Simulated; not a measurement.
C2HSi (doublet)

The calculation's input:

```
crystal:
  periodic: [false, false, false]
  atoms:
    - { symbol: C, position_ang: [-0.16492, -0.42802, 1.30926] }
    - { symbol: C, position_ang: [1.11669, -0.33756, 0.77578] }
    - { symbol: Si, position_ang: [-0.16039, 0.15742, -0.43652] }
    - { symbol: H, position_ang: [-0.79138, 0.60817, -1.64851] }
magnetization:
  spin_polarized: true
  initial_magnetization: 1
basis:
  gaussian: { orbitals: def2-SVP }
hamiltonian:
  xc: b3lyp
relax:
  f_tol: 0.02
  max_steps: 50
output:
  orbitals: {}
```

Run with:

```sh
dft run input.yaml --threads 1 --pin off --max-ram 2048MiB --backend cpu --events-out ev --progress --plain --runs-dir out
```

The fields are those of the relaxed geometry.

All numbers below come from UKS B3LYP/def2-SVP.

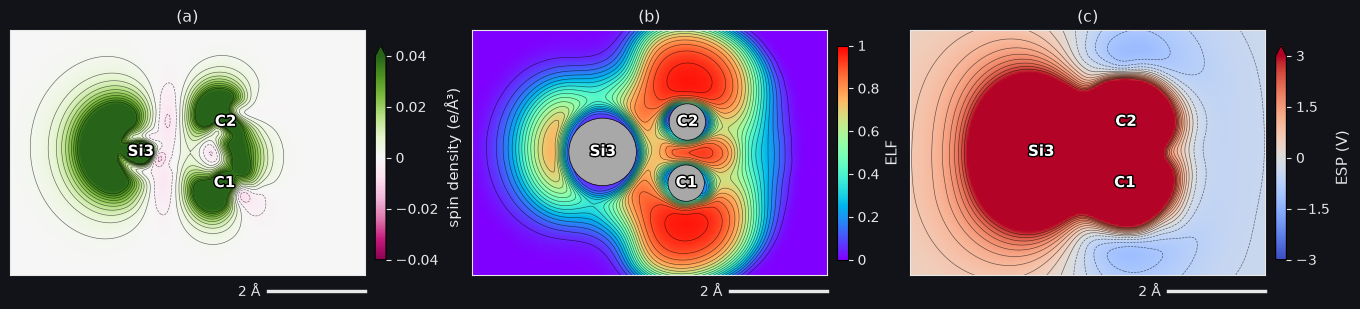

Figure 1. (a) spin density (α minus β); (b) electron localisation function; (c) molecular electrostatic potential on the plane of atoms C2, C1 and Si3. Grey discs cover the atomic cores in the ELF map.

**What do the fields say about this system?**

The section cuts through C and Si sites.
C–C (1.27 Å): the ELF peaks at about 0.90 between the atoms: a short, multiple covalent bond.
C–Si (1.85 Å): the ELF peaks at about 0.75 between the atoms.
The ELF also peaks beside C1 and C2, away from the bonds: non-bonding electrons, paired or unpaired.
The unpaired spin (1 electron) lies mostly on Si3 (about 0.6), H4 (about 0.1), C2 (about 0.1) and C1 (about 0.1), in electrons by Hirshfeld's partition.
In this plane, outside the dense part of the molecule, the potential is most negative (−1.2 V) near C2.

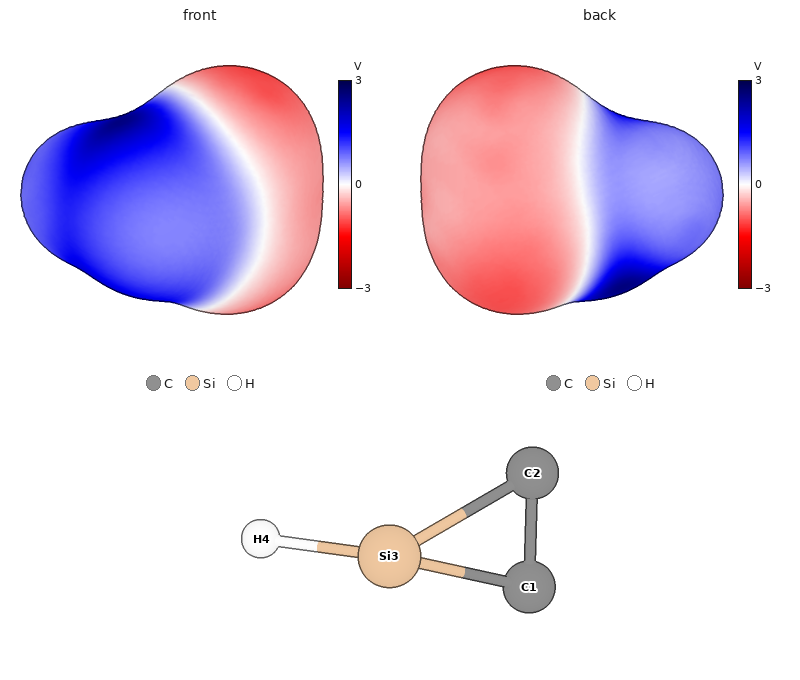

Figure 2. The electrostatic potential painted on the density surface at 0.002 e/bohr³, seen from the front and from behind; red is negative and blue positive. The bare structure is drawn below in the same view.

**Describe the electrostatic potential map.**

The most negative region (about −1.1 V) lies over C1 and C2, the most positive (about +2.5 V) over Si3.

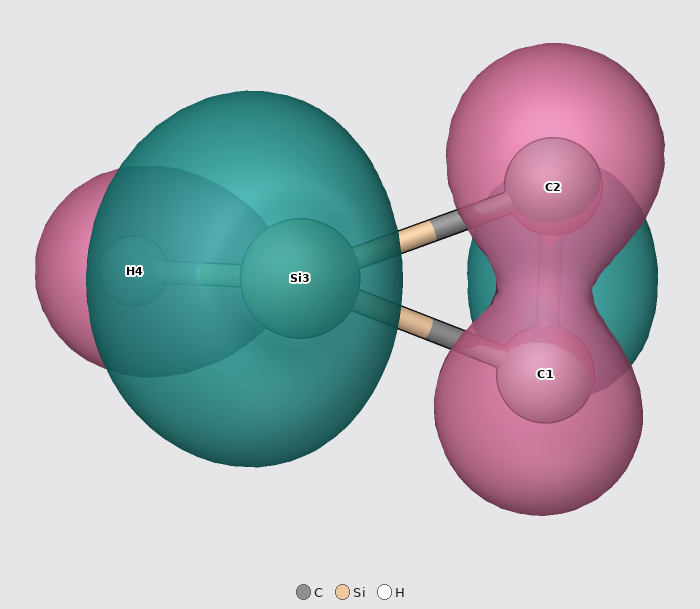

Figure 3. One frontier orbital at ±0.15 Å⁻³ᐟ² (teal and pink are the two phases), seen across its widest extent.

**Which orbital is it: HOMO (α) or LUMO (α)?**

The HOMO (α), at −6.79 eV. It lies mainly on Si3 (about 55 %), C2 (about 20 %), C1 (about 15 %) and H4 (about 10 %).

The B3LYP/def2-SVP relaxation behind this (4 atoms in its input) took 44 s (wall time) on one thread (processor not recorded). The program was a development build.
